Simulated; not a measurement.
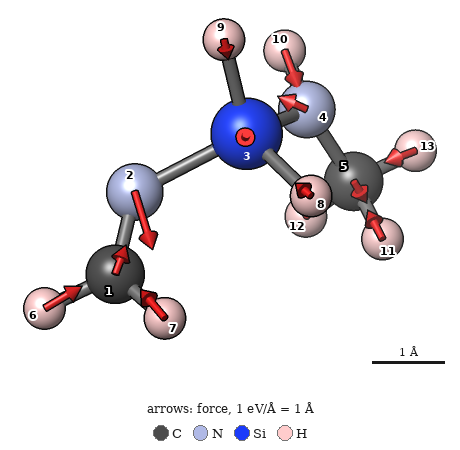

Starting geometry of C2H8N2Si with the computed forces as red arrows. The picture is a ball-and-stick view, seen from a free direction.

The start comes from PBE-D4/def2-SVP.

All numbers below come from RKS PBE0-D4/def2-TZVP.

Input
```yaml
crystal:
  periodic: [false, false, false]
  atoms:
    - {symbol: C, position_ang: [-0.747840, 2.145869, 1.106472]}
    - {symbol: N, position_ang: [-0.358883, 1.720561, -0.028747]}
    - {symbol: Si, position_ang: [0.951276, 0.532227, -0.234061]}
    - {symbol: N, position_ang: [0.440444, -0.925765, -1.022601]}
    - {symbol: C, position_ang: [-0.387477, -1.946373, -0.401957]}
    - {symbol: H, position_ang: [-1.589120, 2.876458, 1.183715]}
    - {symbol: H, position_ang: [-0.301391, 1.841482, 2.093147]}
    - {symbol: H, position_ang: [1.512358, 0.147821, 1.119750]}
    - {symbol: H, position_ang: [1.968062, 1.187053, -1.121076]}
    - {symbol: H, position_ang: [0.352962, -0.890637, -2.041989]}
    - {symbol: H, position_ang: [-0.162426, -2.000665, 0.684010]}
    - {symbol: H, position_ang: [-1.485650, -1.769792, -0.498590]}
    - {symbol: H, position_ang: [-0.172014, -2.952839, -0.823172]}
basis:
  gaussian: {orbitals: def2-TZVP}
hamiltonian: {xc: pbe0, dispersion: d4}
relax: {f_tol: 0.005, max_steps: 150}
```

Command:
```bash
dft run in.yaml --threads 4 --pin off --events-out ev --progress --plain --max-ram 10444MiB
```

### What follows when this structure is relaxed?

It isn't relaxed: the largest force vector, on N2, is 0.99 eV/Å. The final displacements follow the starting forces only in part (cosine between the two patterns 0.34). The energy falls by 7.71 kJ/mol in 10 accepted moves (12 points after the start). The largest force component goes from 0.99 to 0.0032 eV/Å. The line search rejected the trial steps at points 4, 11 of the run, counted from 0. The atom that moves furthest after the best rigid fit is H11 (0.10 Å). By element the largest moves are H 0.10 Å, C 0.06 Å, N 0.04 Å, Si 0.03 Å. Near-neighbour distances that change, for instance: Si3–N4 1.734 → 1.705 Å, N2–Si3 1.781 → 1.752 Å, C1–H6 1.117 → 1.097 Å, Si3–H8 1.515 → 1.495 Å.

Run time: the PBE0-D4/def2-TZVP relaxation behind this (13 atoms in its input) took 37 s of wall time on 4 threads of Arm Neoverse V2. The host was shared, so the time is rough. The program was a development build.
